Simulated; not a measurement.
## HfSi2P4 monolayer in a perpendicular field

Wanted: the out-of-plane response of the HfSi2P4 monolayer. A positive field points along +c.

Calculated with an electronic-structure code; plane-wave DFT, LDA, built-in PAW, in the first sound run; inputs show where later runs differ.

### 1. Set-up

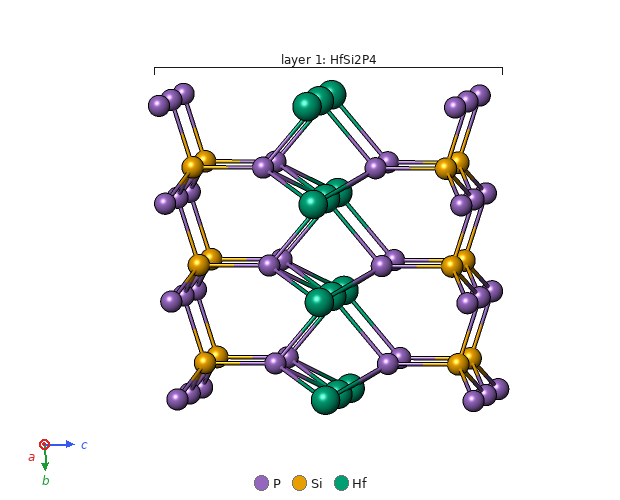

Start, viewed from the side, with the c axis across the page; phosphorus purple, silicon orange, hafnium teal. 2×3×1 cells are drawn. Bonds to atoms that aren't drawn are left out. Some periodic images of atoms are drawn too.

The cell holds 7 atoms: 4 P, 2 Si and 1 Hf. Its edges and angles: a = 3.480 Å, b = 3.480 Å, c = 48.788 Å, α = 90.0°, β = 90.0°, γ = 120.0°. Vacuum lies along c.

### 2. Relaxation

The starting cell is a guess, so the in-plane lattice and the atoms are relaxed first, with the slab cut off from its images along the normal.

Contents of input.yaml:

```yaml
crystal:
  lattice:
    - [3.48, 0.0, 0.0]
    - [-1.74, 3.0137684052, 0.0]
    - [0.0, 0.0, 48.7875290589]
  atoms:
    - { symbol: P, position: [0.0, 0.0, 0.4089159747] }
    - { symbol: Si, position: [0.3333333333, 0.6666666667, 0.4221250417] }
    - { symbol: P, position: [0.3333333333, 0.6666666667, 0.465373799] }
    - { symbol: Hf, position: [0.0, 0.0, 0.5] }
    - { symbol: P, position: [0.3333333333, 0.6666666667, 0.534626201] }
    - { symbol: Si, position: [0.3333333333, 0.6666666667, 0.5778749583] }
    - { symbol: P, position: [0.0, 0.0, 0.5910840253] }
  periodic: [true, true, false]
kpoints:
  mp_grid: { grid: [12, 12, 1] }
hamiltonian:
  xc: lda
scf:
  occupations: { method: fermi_dirac, width: 0.05 }
  convergence: { dr2_threshold: 1.0e-09 }
relax:
  f_tol: 0.004
  max_steps: 90
  cell: {}
output:
  write_potential: true
  write_density: true
  volumetric_format: npy
```

On the command line:

```sh
dft run input.yaml --threads 4 --pin off --max-ram 6144MiB --backend cpu --events-out ev --progress --plain --runs-dir out
```

Numbers of over 12 decimals in the logs are rounded to 6 here.

The log of the run:

```text
Warning: relax.cell: scf.convergence.dr2_threshold = 1e-9 eV is looser than the 1.96222022977e-10 eV advised for a relaxation that steers and ends on the stress (1e-10 eV for each atom of the cell: 7, times the square of relax.cell.stress_2d_tol = 0.05 N/m over 18.9 Å (the atoms' height at the walk's start and 5 Å past either face), 2.647e-2 GPa, over a crystal's default 0.05). What an SCF threshold leaves in a stress goes as its square root, and in the free energy as the threshold itself, and one threshold admits the most on a small cell: [figures from the program's tests cut] Set scf.convergence.dr2_threshold to 1.96222022977e-10 eV or tighter. [rest of the remark cut]
Engine: dft, x86_64-unknown-linux-gnu
Pseudopotentials: kind: paw
Pseudopotential: P, paw, valence charge 5, recommended cutoff 420 eV (normal), P.paw
Pseudopotential: Si, paw, valence charge 4, recommended cutoff 420 eV (normal), Si.paw
Pseudopotential: Hf, paw, valence charge 26, recommended cutoff 420 eV (normal), Hf.paw
Functional definition: SPW92
  exchange = slater_x
  correlation = pw_c
Crystal: 7 atoms, lattice volume = 511.679 Å³
Basis set: ecut = 420 eV, 9937 PW (Γ)
Bands: 34, of which v1, the nominal top of the filled ones, is band 27 counted from 1 (26 counted from 0)
Symmetry: 12 space group operations
Space group: P-6m2 (ITA 187), of the structure as read, at distance tolerance 8.0e-5 Å
k-points: 19 of 144 (time reversal used)
Non-local potential: P, projectors of the file, l = 0: 2, l = 1: 2, l = 2: 2
Non-local potential: Si, projectors of the file, l = 0: 2, l = 1: 2, l = 2: 2
Non-local potential: Hf, projectors of the file, l = 0: 3, l = 1: 2, l = 2: 2, l = 3: 3
PAW form: soft (Blöchl's): semilocal exchange-correlation on the pseudo side does not see the compensation charge
PAW frozen core: P, regenerated for the run's functional, and the local potential with it (the file was generated under x = pbe(κ = 0.804, μ = 0.219515), c = pbe(β = 0.066725))
PAW frozen core: Si, regenerated for the run's functional, and the local potential with it (the file was generated under x = pbe(κ = 0.804, μ = 0.219515), c = pbe(β = 0.066725))
PAW frozen core: Hf, regenerated for the run's functional, and the local potential with it (the file was generated under x = pbe(κ = 0.804, μ = 0.219515), c = pbe(β = 0.066725))
PAW one-centre angular grid: P, 110 points (default); XC on 64 Gauss nodes
PAW one-centre angular grid: Si, 110 points (default); XC on 64 Gauss nodes
PAW one-centre angular grid: Hf, 590 points (default); XC on 64 Gauss nodes
Initial density: superposition of atomic densities (neutral atoms: chi_scale 0, normalization atom), corrected by the library's trained network
Initial wavefunctions: pseudopotential atomic-orbital guess
Functional: x = slater, c = lda
SCF iter   1: F=—  HF=-19598.685137 eV  |F-HF|=—  |Δ(HF+E_count)|=         —  Δρ=4.50e-3  dr2=7.82e-1  ethr=1.77e-3  ⟨swp⟩=15.5  Hψ=5379  notcnv=0  defer=11
preconditioner: auto → LDOS  [metal: Δε(μ)=0.076 eV  Ē_g=10.121 eV  σ=0.050 eV  W_gap=0.34  n_scr=28 (ndim 8)  ℏωp=11.1 eV  f_vac=0.733  D(μ)=2.27/eV (n_scr^D=12)  β→1.0]
SCF iter   2: F=—  HF=-19598.662779 eV  |F-HF|=—  |Δ(HF+E_count)|=   2.24e-2  Δρ=3.19e-3  dr2=8.58e-1  ethr=1.45e-3  ⟨swp⟩=4.2  Hψ=1222  notcnv=0  defer=19
SCF iter   3: F=—  HF=-19598.608881 eV  |F-HF|=—  |Δ(HF+E_count)|=   5.39e-2  Δρ=6.42e-4  dr2=6.29e-3  ethr=1.45e-3  ⟨swp⟩=3.1  Hψ=854  notcnv=0  defer=19
SCF iter   4: F=—  HF=-19598.610855 eV  |F-HF|=—  |Δ(HF+E_count)|=   1.97e-3  Δρ=3.66e-4  dr2=3.75e-3  ethr=1.17e-5  ⟨swp⟩=3.8  Hψ=1809  notcnv=0  defer=18
SCF iter   5: F=—  HF=-19598.610370 eV  |F-HF|=—  |Δ(HF+E_count)|=   4.84e-4  Δρ=1.06e-4  dr2=1.25e-4  ethr=6.95e-6  ⟨swp⟩=2.8  Hψ=1011  notcnv=0  defer=18
SCF iter   6: F=—  HF=-19598.610407 eV  |F-HF|=—  |Δ(HF+E_count)|=   3.69e-5  Δρ=6.34e-5  dr2=9.98e-5  ethr=2.32e-7  ⟨swp⟩=3.5  Hψ=1553  notcnv=0  defer=18
SCF iter   7: F=—  HF=-19598.610387 eV  |F-HF|=—  |Δ(HF+E_count)|=   2.04e-5  Δρ=2.59e-5  dr2=1.53e-5  ethr=1.85e-7  ⟨swp⟩=2.3  Hψ=864  notcnv=0  defer=18
SCF iter   8: F=—  HF=-19598.610386 eV  |F-HF|=—  |Δ(HF+E_count)|=   5.83e-7  Δρ=6.04e-6  dr2=1.74e-6  ethr=2.84e-8  ⟨swp⟩=3.3  Hψ=1198  notcnv=0  defer=18
SCF iter   9: F=—  HF=-19598.610413 eV  |F-HF|=—  |Δ(HF+E_count)|=   2.68e-5  Δρ=2.64e-6  dr2=4.98e-8  ethr=3.22e-9  ⟨swp⟩=2.8  Hψ=1204  notcnv=0  defer=18
SCF iter  10: F=—  HF=-19598.610413 eV  |F-HF|=—  |Δ(HF+E_count)|=   8.06e-9  Δρ=6.08e-7  dr2=2.80e-9  ethr=9.22e-11  ⟨swp⟩=3.2  Hψ=1520  notcnv=0  defer=18
SCF iter  11: F=—  HF=-19598.610413 eV  |F-HF|=—  |Δ(HF+E_count)|=  3.64e-11  Δρ=4.48e-7  dr2=3.20e-9  ethr=1.85e-12  ⟨swp⟩=12.9  Hψ=6084  notcnv=0
SCF iter  12: F=-19598.610413 eV  HF=-19598.610413 eV  |F-HF|=7.28e-12  |Δ(HF+E_count)|=  7.13e-10  Δρ=6.13e-8  dr2=1.46e-11  ethr=1.85e-12  ⟨swp⟩=9.5  Hψ=5221  notcnv=0
SCF 1 converged in 12 iterations: F = -19598.610413 eV  dr2 = 1.46e-11
  greatest PAW one-centre occupation: 0.998 electrons in one spin orbital (limit 2), on the Hf atom at site 3 (counted from 0), in its partial waves of l = 3
relax step   1: F+E_penalty+E_count = -19598.61041301 eV  Δ(F+E_penalty+E_count) = +0.000e0 eV  max|allowed force component| = 3.315e0 eV/Å  Δτ_max = 0.0000 Å  P = +12.157 N/m  Ω = 511.679 Å³  fix = [c, alpha, beta]  reactions: c +0.000 N/m  (12 SCF iters, accepted)
Crystal: 7 atoms, lattice volume = 514.046 Å³
Basis set: ecut = 420 eV, 10033 PW (Γ)
Initial density: handed on by an earlier stage of this run
Initial wavefunctions: those handed on with the density
iter 1 solved again at ethr=1.61e-3 eV; its pass at ethr=3.10e-3 eV (dr2=8.69e-1 eV) is discarded
SCF iter   1: F=—  HF=-19600.353641 eV  |F-HF|=—  |Δ(HF+E_count)|=         —  Δρ=7.88e-3  dr2=8.80e-1  ethr=1.61e-3  ⟨swp⟩=2.0  Hψ=5764  notcnv=0
preconditioner: auto → LDOS  [metal: Δε(μ)=0.075 eV  Ē_g=10.011 eV  σ=0.050 eV  W_gap=0.35  n_scr=28 (ndim 8)  ℏωp=11.1 eV  f_vac=0.727  D(μ)=1.80/eV (n_scr^D=12)  β→1.0]
SCF iter   2: F=—  HF=-19600.414737 eV  |F-HF|=—  |Δ(HF+E_count)|=   6.11e-2  Δρ=6.57e-3  dr2=1.13e0  ethr=1.61e-3  ⟨swp⟩=5.1  Hψ=1679  notcnv=0  defer=6
SCF iter   3: F=—  HF=-19600.177924 eV  |F-HF|=—  |Δ(HF+E_count)|=   2.37e-1  Δρ=1.15e-3  dr2=2.85e-2  ethr=1.61e-3  ⟨swp⟩=3.9  Hψ=1361  notcnv=0  defer=19
SCF iter   4: F=—  HF=-19600.175393 eV  |F-HF|=—  |Δ(HF+E_count)|=   2.53e-3  Δρ=5.01e-4  dr2=5.51e-3  ethr=5.28e-5  ⟨swp⟩=3.4  Hψ=1530  notcnv=0  defer=21
[...]
SCF iter   6: F=—  HF=-19600.333826 eV  |F-HF|=—  |Δ(HF+E_count)|=   4.98e-6  Δρ=2.24e-5  dr2=5.09e-6  ethr=4.72e-8  ⟨swp⟩=3.5  Hψ=1515  notcnv=0  defer=28
SCF iter   7: F=—  HF=-19600.333852 eV  |F-HF|=—  |Δ(HF+E_count)|=   2.66e-5  Δρ=6.25e-6  dr2=2.46e-7  ethr=9.43e-9  ⟨swp⟩=3.1  Hψ=1285  notcnv=0  defer=28
SCF iter   8: F=—  HF=-19600.333853 eV  |F-HF|=—  |Δ(HF+E_count)|=   2.18e-7  Δρ=2.56e-6  dr2=5.20e-8  ethr=4.55e-10  ⟨swp⟩=3.3  Hψ=1562  notcnv=0  defer=28
SCF iter   9: F=—  HF=-19600.333853 eV  |F-HF|=—  |Δ(HF+E_count)|=   7.15e-9  Δρ=8.40e-7  dr2=5.78e-9  ethr=9.63e-11  ⟨swp⟩=3.0  Hψ=1345  notcnv=0  defer=28
SCF iter  10: F=-19600.333853 eV  HF=-19600.333853 eV  |F-HF|=2.36e-9  |Δ(HF+E_count)|=  2.04e-10  Δρ=3.02e-7  dr2=4.57e-10  ethr=1.85e-12  ⟨swp⟩=13.3  Hψ=6103  notcnv=0
SCF 3 converged in 10 iterations: F = -19600.333853 eV  dr2 = 4.57e-10
relax step   3: F+E_penalty+E_count = -19600.33385270 eV  Δ(F+E_penalty+E_count) = -1.589e-1 eV  max|allowed force component| = 1.819e-1 eV/Å  Δτ_max = 0.1805 Å  P = +1.386 N/m  Ω = 520.386 Å³  energy of the carried Pulay correction = -6.523e-4 eV  fix = [c, alpha, beta]  reactions: c +0.000 N/m  (10 SCF iters, accepted)
[...]
relax step   4: F+E_penalty+E_count = -19600.35332211 eV  Δ(F+E_penalty+E_count) = -1.947e-2 eV  max|allowed force component| = 8.393e-2 eV/Å  Δτ_max = 0.0649 Å  P = +0.028 N/m  Ω = 531.291 Å³  energy of the carried Pulay correction = -1.454e-3 eV  fix = [c, alpha, beta]  reactions: c +0.000 N/m  (9 SCF iters, accepted)
[...]
relax step   5: F+E_penalty+E_count = -19600.35413159 eV  Δ(F+E_penalty+E_count) = -8.095e-4 eV  max|allowed force component| = 1.691e-2 eV/Å  Δτ_max = 0.0086 Å  P = +0.054 N/m  Ω = 531.821 Å³  energy of the carried Pulay correction = -1.493e-3 eV  fix = [c, alpha, beta]  reactions: c +0.000 N/m  (8 SCF iters, accepted)
[...]
relax step   6: F+E_penalty+E_count = -19600.35416010 eV  Δ(F+E_penalty+E_count) = -2.850e-5 eV  max|allowed force component| = 1.288e-3 eV/Å  Δτ_max = 0.0024 Å  P = -0.012 N/m  Ω = 531.977 Å³  energy of the carried Pulay correction = -1.504e-3 eV  fix = [c, alpha, beta]  reactions: c -0.000 N/m  (7 SCF iters, accepted)
Initial wavefunctions: pseudopotential atomic-orbital guess (no wavefunctions were taken with the density)
iter 1 solved again at ethr=1.73e-7 eV; its pass at ethr=3.10e-3 eV (dr2=9.37e-5 eV) is discarded
SCF iter   1: F=—  HF=-19600.356031 eV  |F-HF|=—  |Δ(HF+E_count)|=         —  Δρ=2.65e-5  dr2=3.60e-7  ethr=1.73e-7  ⟨swp⟩=6.7  Hψ=8591  notcnv=0
preconditioner: auto → LDOS  [metal: Δε(μ)=0.146 eV  Ē_g=9.823 eV  σ=0.050 eV  W_gap=0.49  n_scr=28 (ndim 8)  ℏωp=10.9 eV  f_vac=0.724  D(μ)=1.56/eV (n_scr^D=10)  β→1.0]
SCF iter   2: F=—  HF=-19600.356066 eV  |F-HF|=—  |Δ(HF+E_count)|=   3.45e-5  Δρ=7.55e-6  dr2=2.62e-7  ethr=6.67e-10  ⟨swp⟩=3.9  Hψ=1859  notcnv=0
SCF iter   3: F=—  HF=-19600.356065 eV  |F-HF|=—  |Δ(HF+E_count)|=   4.97e-7  Δρ=3.27e-6  dr2=7.32e-8  ethr=4.86e-10  ⟨swp⟩=2.9  Hψ=1306  notcnv=0
SCF iter   4: F=—  HF=-19600.356065 eV  |F-HF|=—  |Δ(HF+E_count)|=   2.38e-8  Δρ=4.56e-7  dr2=1.33e-9  ethr=1.36e-10  ⟨swp⟩=2.9  Hψ=1526  notcnv=0
SCF iter   5: F=-19600.356065 eV  HF=-19600.356065 eV  |F-HF|=1.02e-10  |Δ(HF+E_count)|=  4.15e-10  Δρ=1.45e-7  dr2=5.31e-10  ethr=1.85e-12  ⟨swp⟩=18.3  Hψ=6809  notcnv=0
SCF 7 converged in 5 iterations: F = -19600.356065 eV  dr2 = 5.31e-10
relax step   7: F+E_penalty+E_count = -19600.35606509 eV  Δ(F+E_penalty+E_count) = -1.905e-3 eV  max|allowed force component| = 9.950e-4 eV/Å  Δτ_max = 0.0000 Å  P = +0.019 N/m  Ω = 531.977 Å³  fix = [c, alpha, beta]  reactions: c +0.000 N/m  stress off target by 1.94e-2 N/m on what of the cell is left free  SCF on the basis re-selected at this cell (its energy is not comparable with the rows above)  (5 SCF iters)
basis re-selected at this cell: Δ(F+E_penalty+E_count) = -1.905e-3 eV, ΔP = +0.031 N/m vs the last step (what re-selecting the basis moved, of the pressure what is left beyond the Pulay correction that the steps carried, after the strain that the cell walked since its last selection, with what the two solves' SCF thresholds leave and, on support functions, any second-order correction that the steps lacked; it is no m [...]
WARN: The output density's exchange-correlation potential varies sharply where the density is thin. Do not read a vacuum level from v_tot or v_xc, or from such a field of the output density. On a cell that repeats whose density bears no net charge and no dipole along the vacuum's axis use v_es (v_loc + v_h of the components); under efield.dipole_correction with no amplitude use v_es + v_field, which holds any externa [...]
SCF converged after 5 iterations
Free energy (F): -19600.356065 eV
Harris-Foulkes:  -19600.356065 eV  (|F-HF|=1.02e-10)
Internal energy: -19600.343625 eV  (E = F + TS)
E sigma→0 (E₀):  -19600.349845 eV
Entropy (-TS):   -0.012440 eV (-1.777 meV/atom)
Fermi energy:    -5.695444 eV
--- Per-component energies (eV) ---
  E_band       = -932.222879
  E_kinetic    = 793.053174
  E_local      = -231123.336943  (includes V_loc(G=0)·N_el)
  E_nonlocal   = -1037.190163
  E_hartree    = 114833.537243
  E_xc         = -653.693887
  E_vxc        = -606.743602  (∫ρ·V_xc dr)
  E_paw        = -9818.789768  (= ΣΔE_a)
  E_vpaw       = 1374.922075  (= ΣTr[D̂ρ^β])
  E_aug_tail   = 0.000022  (compensation charges beyond the density's cutoff)
  E_ewald      = 107402.981388
  E_core_change = 3.095310  (= ΣΔE_core)
  E_smearing   = -0.012440  (= −TS)
  E_closure    = -0.000000  (closes the sum)
  Σ components = -19600.356065   (vs F -19600.356065, Δ=0.00e0)
--- Forces (eV/Å), atoms counted from 1 ---
  atom   1  P      0.00000000    -0.00000000     0.00042430
  atom   2  Si     0.00000000     0.00000000     0.00099499
  atom   3  P      0.00000000    -0.00000000    -0.00078327
  atom   4  Hf     0.00000000    -0.00000000     0.00000000
  atom   5  P      0.00000000    -0.00000000     0.00078327
  atom   6  Si     0.00000000     0.00000000    -0.00099499
  atom   7  P      0.00000000    -0.00000000    -0.00042430
  max |Σ_I F_I| component: 1.28e-15 eV/Å
--- 2D stress c σ (N/m, compression-positive) ---
        0.019415       0.000000       0.000000
        0.000000       0.019415       0.000000
        0.000000       0.000000       0.000000
  P = ½ c Tr σ = 0.0194 N/m
--- Band table (eV; the first three rows and the last of 19) ---
  k-point 0: bands = [... 23 lower, -6.6990, -6.6033, -5.5609, -5.5609, -4.9078, -3.0819, -2.9299, -2.7157, ... 3 higher]
  k-point 1: bands = [... 23 lower, -6.7314, -6.6271, -5.7725, -5.7068, -4.8403, -2.9899, -2.9559, -2.5222, ... 3 higher]
  k-point 2: bands = [... 23 lower, -6.7772, -6.5826, -6.2952, -6.0544, -4.9485, -3.4143, -3.3299, -2.2416, ... 3 higher]
  k-point 18: bands = [... 23 lower, -8.4415, -8.1542, -7.0199, -6.1783, -4.3072, -3.4560, -3.3679, -2.8241, ... 3 higher]
  the weakly bound empty levels are not read free of the cell's end (no_gap_told)
--- Relaxed structure (6 steps of the walk, 6 accepted, 1 SCFs on fresh bases) ---
  F+E_penalty+E_count = -19600.35606509 eV   max|allowed force component| = 9.950e-4 eV/Å   (the final SCF, on the basis selected at the relaxed cell)
  cell:  # Å, volume = 531.9773 Å³
    - [3.548353, 0.0, 0.0]
    - [-1.774177, 3.072964, 0.0]
    - [0.0, 0.0, 48.7875290589]
  atoms:
    - { symbol: P, position: [1.0573552618554969e-17, -5.135725556199063e-17, 0.403139] }
    - { symbol: Si, position: [0.333333, 0.666667, 0.423218] }
    - { symbol: P, position: [0.333333, 0.666667, 0.468818] }
    - { symbol: Hf, position: [1.0573552618555012e-17, -5.135725556199063e-17, 0.500000] }
    - { symbol: P, position: [0.333333, 0.666667, 0.531182] }
    - { symbol: Si, position: [0.333333, 0.666667, 0.576782] }
    - { symbol: P, position: [1.0573552618554969e-17, -5.135725556199063e-17, 0.596861] }
```

Run time: 22 s. Hardware: 4 threads of AMD EPYC 9R45, shared host; peak memory 0.97 GiB.

Relaxation path:

| step | energy less that of the first step (eV) | largest force component (eV/Å) | volume (Å³) |
| --- | --- | --- | --- |
| 1 | 0.0000 | 3.3145 | 511.68 |
| 2 | -1.5646 | 1.0118 | 514.05 |
| 3 | -1.7234 | 0.1819 | 520.39 |
| 4 | -1.7429 | 0.0839 | 531.29 |
| 5 | -1.7437 | 0.0169 | 531.82 |
| 6 | -1.7437 | 0.0013 | 531.98 |
| 7* | -1.7457 | 0.0010 | 531.98 |

Relaxation steps marked * repeat the geometry before them on a plane-wave basis chosen anew for their cell, so energy and pressure can jump there.

Forces are held to the 12 operations that the run works with; a distortion that breaks them can't arise in this run.

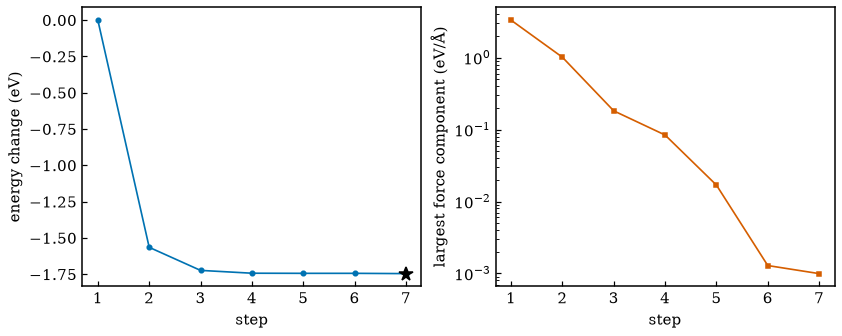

Energy and largest force along the relaxation. Stars mark steps on a basis chosen anew.

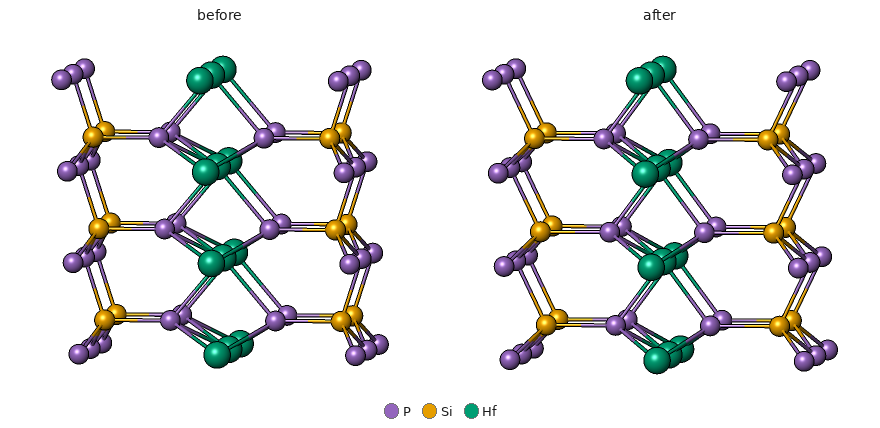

The structure before and after the relaxation, drawn at the same scale. Bonds to atoms that aren't drawn are left out.

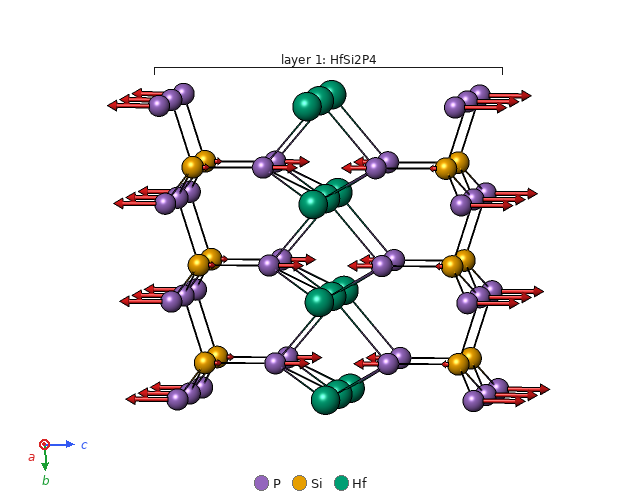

Displacements in the relaxation, exaggerated, measured against the changing cell; the longest in the cell stands for 0.28 Å. Bonds to atoms that aren't drawn are left out. 2×3×1 cells are drawn. Some periodic images of atoms are drawn too.

| cell as run | before | after | change |
| --- | --- | --- | --- |
| a (Å) | 3.480 | 3.548 | +2.0 % |
| b (Å) | 3.480 | 3.548 | +2.0 % |

The atoms that moved most (Å, along periodic axes as changes of fractional coordinates times the final cell, across vacuum about the mean position):

| atom | dx | dy | dz | length |
| --- | --- | --- | --- | --- |
| P7 | 0.000 | 0.000 | 0.282 | 0.282 |
| P1 | 0.000 | 0.000 | -0.282 | 0.282 |
| P3 | 0.000 | 0.000 | 0.168 | 0.168 |
| P5 | 0.000 | 0.000 | -0.168 | 0.168 |
| Si6 | 0.000 | 0.000 | -0.053 | 0.053 |
| Si2 | 0.000 | 0.000 | 0.053 | 0.053 |

The relaxed structure:

```cif
data_structure
_symmetry_space_group_name_H-M 'P 1'
_symmetry_Int_Tables_number 1
_cell_length_a 3.5484
_cell_length_b 3.5484
_cell_length_c 48.7875
_cell_angle_alpha 90.000
_cell_angle_beta 90.000
_cell_angle_gamma 120.000
_cell_volume 531.98
loop_
_atom_site_label
_atom_site_type_symbol
_atom_site_fract_x
_atom_site_fract_y
_atom_site_fract_z
_atom_site_occupancy
P1 P 0.00000 0.00000 0.40314 1
Si2 Si 0.33333 0.66667 0.42322 1
P3 P 0.33333 0.66667 0.46882 1
Hf4 Hf 0.00000 0.00000 0.50000 1
P5 P 0.33333 0.66667 0.53118 1
Si6 Si 0.33333 0.66667 0.57678 1
P7 P 0.00000 0.00000 0.59686 1
```

Numbers from this step:

```yaml
energy_at_zero_smearing: -19600.3498 eV
```

The lattice constant a goes from 3.480 to 3.548 Å.

(Part 1 of 4 ends here.)

[Logs are printed without paths, hosts, clocks, repeated set-up lines and the standing remarks that a program may print on its own settings, such as how far it seeks lower states.]

[Hosts, paths, dates, database ids (printed as entryN), source tags and the programs' standing remarks are cut or masked in the printed files.]

[Maps of the electrostatic potential energy from the program leave out the sawtooth potential of an applied field or a dipole correction, so their vacuum need not be flat; planar profiles and work functions include it.]
